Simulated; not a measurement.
## Electronic structure of CH3Cl3Si in real space

Input

```
crystal:
  periodic: [false, false, false]
  atoms:
    - { symbol: Si, position_ang: [0.0, 0.0, 0.0] }
    - { symbol: C, position_ang: [0.0, 0.0, 1.87] }
    - { symbol: H, position_ang: [-0.9996, -0.3092, 2.2405] }
    - { symbol: H, position_ang: [0.7676, -0.7111, 2.2405] }
    - { symbol: H, position_ang: [0.232, 1.0203, 2.2405] }
    - { symbol: Cl, position_ang: [2.0086, 0.0, -0.7093] }
    - { symbol: Cl, position_ang: [-1.0032, 1.7381, -0.7093] }
    - { symbol: Cl, position_ang: [-1.0032, -1.7381, -0.7093] }
basis:
  gaussian: { orbitals: def2-SVP }
hamiltonian:
  xc: hf
relax:
  f_tol: 0.02
  max_steps: 40
output:
  orbitals: {}
```

Run with:

```sh
dft run input.yaml --threads 1 --pin off --max-ram 2048MiB --backend cpu --events-out ev --progress --plain --runs-dir out
```

The fields are those of the run's last geometry, not of the input's.

Method: RHF/def2-SVP.

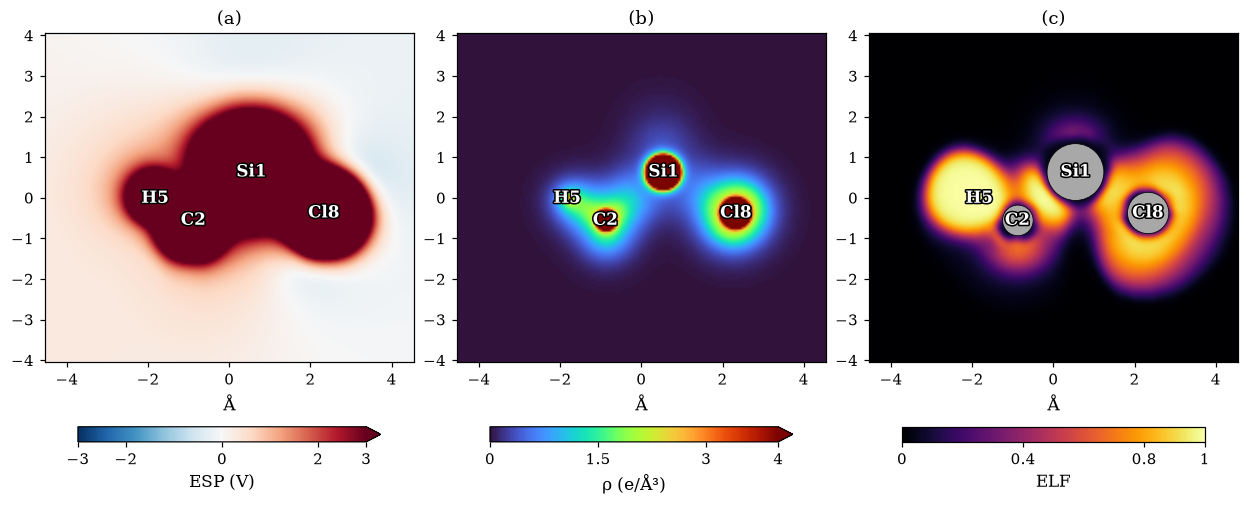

Figure 1. (a) molecular electrostatic potential; (b) electron density; (c) electron localisation function on the plane of atoms Si1, C2 and H5. Grey discs cover the atomic cores in the ELF map.

**Describe what can be read from this map.**

- Atoms in the plane: Si, C, H and Cl.
- C–Si (1.85 Å): the density is about 1.1 e/Å³ at the midpoint; the ELF peaks at about 1 between the atoms; a covalent bond.
- Si–Cl (2.05 Å): ρ at the midpoint is about 0.9 e/Å³; the ELF peaks at about 0.90 between the atoms: a shared but strongly polarised pair.
- C–H (1.09 Å): ρ at the midpoint is about 1.9 e/Å³; the ELF climbs to about 1 towards the hydrogen, as it does in any bond to H: an ordinary covalent bond to hydrogen.
- The ELF also peaks beside Cl8, away from the bonds: lone-pair regions.
- In this plane, outside the dense part of the molecule, the potential is most negative (−0.4 V) near Cl8.

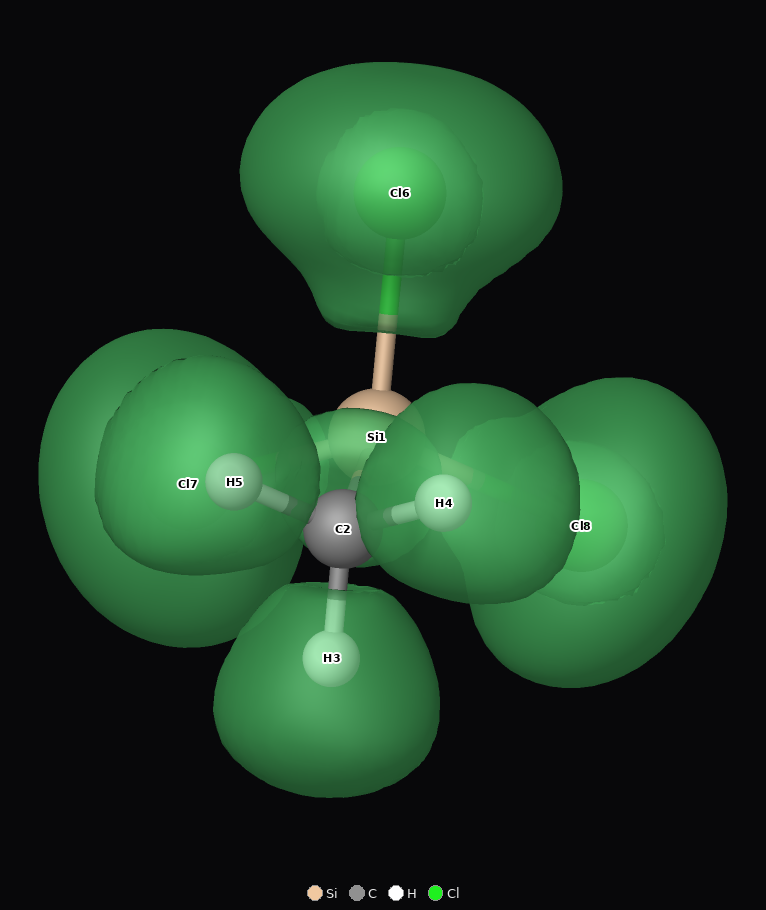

Figure 2. Isosurface of the electron localisation function at 0.75 (green), seen at an oblique angle. Core shells and regions of very low density are left out.

**Where are the electrons localised?**

The ELF exceeds this value in one region between bonded C–Si atoms (shared pairs), three regions around hydrogen nuclei and three regions on Cl in which the atom's valence shell and bonds are merged.

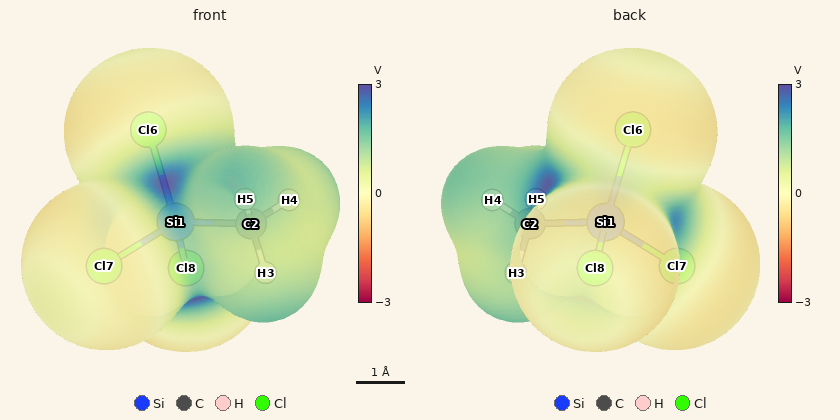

Figure 3. The electrostatic potential painted on the density surface at 0.004 e/bohr³, seen from the front and from behind; red is negative and blue positive.

**Which sites attract a positive test charge, and which a negative one?**

A positive charge is drawn to the negative regions and a negative charge to the positive ones. The most negative region (about −0.4 V) lies over Cl6, Cl7 and Cl8, the most positive (about +2.7 V) over Si1. Cl6 shows a σ-hole: about +0.3 V at the tip opposite its bond, against about −0.2 V on its flanks. Cl7 shows a σ-hole: about +0.3 V at the tip opposite its bond, against about −0.2 V on its flanks. Cl8 shows a σ-hole: about +0.3 V at the tip opposite its bond, against about −0.2 V on its flanks.

Cost: the run behind this (8 atoms in its input) took 22 s of wall time on one thread of Arm Neoverse V1, with a peak memory of 0.21 GiB. The host was shared, and the program was a development build.
